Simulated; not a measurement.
# Single-point calculation, with input and output: CH$_{5}$SSn

- system: CH$_{5}$SSn, multiplicity 2, SMILES [CH3][SnH][SH]
- method: UKS B3LYP-D3/def2-TZVPP

The geometry comes from this level: PBE0-D4/def2-TZVP.

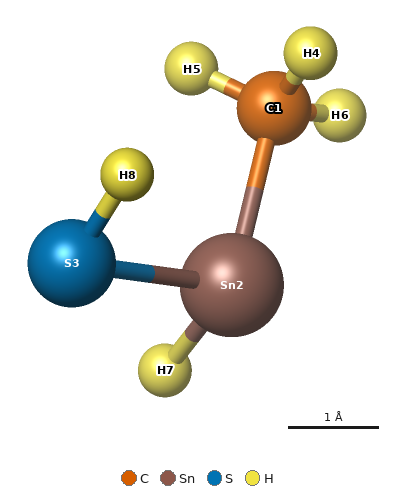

The input geometry (ball-and-stick view, seen at a tilt; atoms are numbered from 1 in the order of the input). Sticks mark near contacts. Bond lengths as drawn: C–H 1.09 Å, C–Sn 2.16 Å, H–S 1.34 Å, H–Sn 1.73 Å and S–Sn 2.42 Å.

Input file
```yaml
crystal:
  periodic: [false, false, false]
  atoms:
    - {symbol: C, position_ang: [-0.719276, 0.879890, -0.461587]}
    - {symbol: Sn, position_ang: [1.192822, -0.087183, -0.164169]}
    - {symbol: S, position_ang: [0.858427, -1.894172, 1.413768]}
    - {symbol: H, position_ang: [-1.045325, 1.349667, 0.465221]}
    - {symbol: H, position_ang: [-1.435807, 0.113499, -0.760904]}
    - {symbol: H, position_ang: [-0.629773, 1.633323, -1.244039]}
    - {symbol: H, position_ang: [1.671737, -0.930301, -1.596880]}
    - {symbol: H, position_ang: [0.199295, -1.121825, 2.292790]}
basis:
  gaussian: {orbitals: def2-TZVPP}
magnetization: {spin_polarized: true, initial_magnetization: 1}
hamiltonian: {xc: {name: B3LYP-D3}}
output: {forces: true}
```

Machine: 4 threads of Arm Neoverse V2, 23 GiB of memory available, shared host.

Launched with:
```bash
dft run in.yaml --threads 4 --pin off --events-out ev --progress --plain --max-ram 10444MiB
```

Output
```
Error: YAML parse error: error: line 15 column 19: hamiltonian.xc: no functional is named "B3LYP-D3"; the names, which are not case-sensitive, are SVWN5, SPW92, PBE, PBE0, PBEsol, revPBE, revPBE0, RPBE, rPW86-PBE, HSE06, wPBEh, LC-wPBE, HISS, HF, BLYP, B3LYP, B3LYP5, BHLYP, CAM-B3LYP, r2SCAN, r2SCANh, r2SCAN0, r2SCAN50, B97, wB97, wB97X, wB97X-V, B97M-V, wB97M-V, B2PLYP, B2GP-PLYP, PBE0-DH, PBE-QIDH
  --> <input>:15:19
   |
13 |   gaussian: {orbitals: def2-TZVPP}
14 | magnetization: {spin_polarized: true, initial_magnetization: 1}
15 | hamiltonian: {xc: {name: B3LYP-D3}}
   |                   ^ hamiltonian.xc: no functional is named "B3LYP-D3"; the names, which are not case-sensitive, are SVWN5, SPW92, PBE, PBE0, PBEsol, revPBE, revPBE0, RPBE, rPW86-PBE, HSE06, wPBEh, LC-wPBE, HISS, HF, BLYP, B3LYP, B3LYP5, BHLYP, CAM-B3LYP, r2SCAN, r2SCANh, r2SCAN0, r2SCAN50, B97, wB97, wB97X, wB97X-V, B97M-V, wB97M-V, B2PLYP, B2GP-PLYP, PBE0-DH, PBE-QIDH
16 | output: {forces: true}
   |
```

What the run reported

- outcome: refused by the program

This input holds a deliberate fault: method. The program refused the input: “YAML parse error: error: line 15 column 19: hamiltonian.xc: no functional is named "B3LYP-D3" …”

The run behind this (8 atoms in its input) lasted 0.05 s of wall time on 4 threads of Arm Neoverse V2. The machine was shared with other jobs. The program was a development build.
